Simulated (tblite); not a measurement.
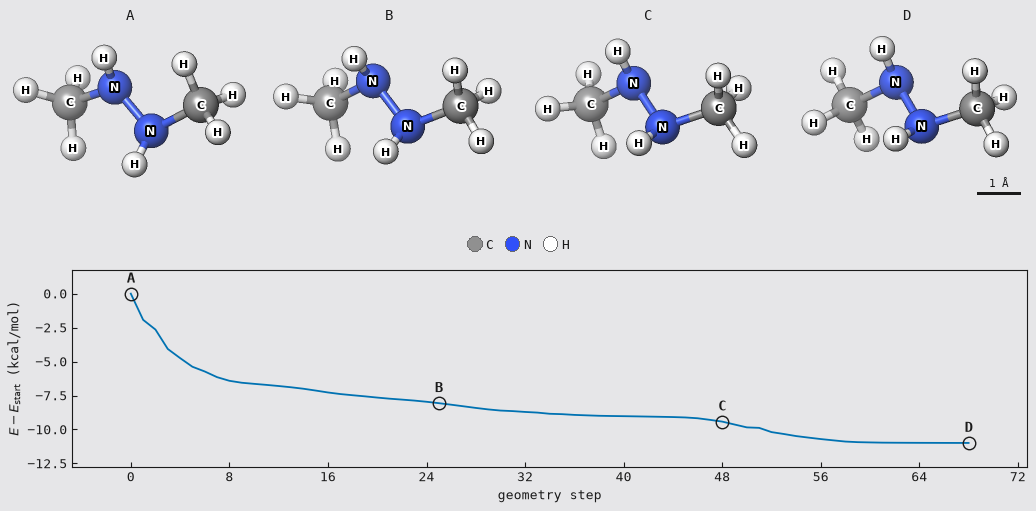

Frames of a relaxation of C2H8N2, marked on the history of the run. The picture is a ball-and-stick view, seen at a tilt.

All numbers below come from GFN2-xTB geometry optimisation, gas phase in tblite 0.8.0. 

### What happens along the run?

The largest move after the best rigid fit is that of an H atom, 0.84 Å. By element the largest moves are H 0.84 Å, N 0.28 Å, C 0.12 Å. Near-neighbour distances that change, for instance: N–N 1.361 → 1.416 Å, C–N 1.469 → 1.445 Å, C–H 1.105 → 1.088 Å. Bond angles that change, for instance: N–C–H 104.8° → 113.6°, N–N–H 118.7° → 111.9°, C–N–H 115.9° → 110.1°. Groups turn about C–N by about 50°, C–N by about 40°. The energy falls by 11.0 kcal/mol in 68 geometry steps. The run took 0.17 s on 1 thread of Arm Neoverse V2 (shared host). From step 0 to 25: H atoms move most (0.42 Å), energy −8.06 kcal/mol. From step 25 to 48: an H atom moves most (0.39 Å), energy −1.36 kcal/mol. From step 48 to 68: an H atom moves most (0.43 Å), energy −1.57 kcal/mol.

```json
{"step": "0", "E − E(0), kcal/mol": "0.00"}
{"step": "1", "E − E(0), kcal/mol": "-1.93"}
{"step": "2", "E − E(0), kcal/mol": "-2.64"}
{"step": "3", "E − E(0), kcal/mol": "-4.07"}
{"step": "4", "E − E(0), kcal/mol": "-4.74"}
{"step": "5", "E − E(0), kcal/mol": "-5.38"}
{"step": "6", "E − E(0), kcal/mol": "-5.73"}
{"step": "7", "E − E(0), kcal/mol": "-6.15"}
{"step": "8", "E − E(0), kcal/mol": "-6.42"}
{"step": "9", "E − E(0), kcal/mol": "-6.56"}
{"step": "10", "E − E(0), kcal/mol": "-6.64"}
{"step": "13", "E − E(0), kcal/mol": "-6.89"}
{"step": "16", "E − E(0), kcal/mol": "-7.28"}
{"step": "19", "E − E(0), kcal/mol": "-7.56"}
{"step": "22", "E − E(0), kcal/mol": "-7.80"}
{"step": "25", "E − E(0), kcal/mol": "-8.06"}
{"step": "28", "E − E(0), kcal/mol": "-8.41"}
{"step": "31", "E − E(0), kcal/mol": "-8.65"}
{"step": "34", "E − E(0), kcal/mol": "-8.84"}
{"step": "37", "E − E(0), kcal/mol": "-8.96"}
{"step": "41", "E − E(0), kcal/mol": "-9.03"}
{"step": "44", "E − E(0), kcal/mol": "-9.08"}
{"step": "47", "E − E(0), kcal/mol": "-9.29"}
{"step": "50", "E − E(0), kcal/mol": "-9.85"}
{"step": "53", "E − E(0), kcal/mol": "-10.33"}
{"step": "56", "E − E(0), kcal/mol": "-10.70"}
{"step": "59", "E − E(0), kcal/mol": "-10.93"}
{"step": "62", "E − E(0), kcal/mol": "-10.97"}
{"step": "65", "E − E(0), kcal/mol": "-10.99"}
{"step": "68", "E − E(0), kcal/mol": "-10.99"}
```
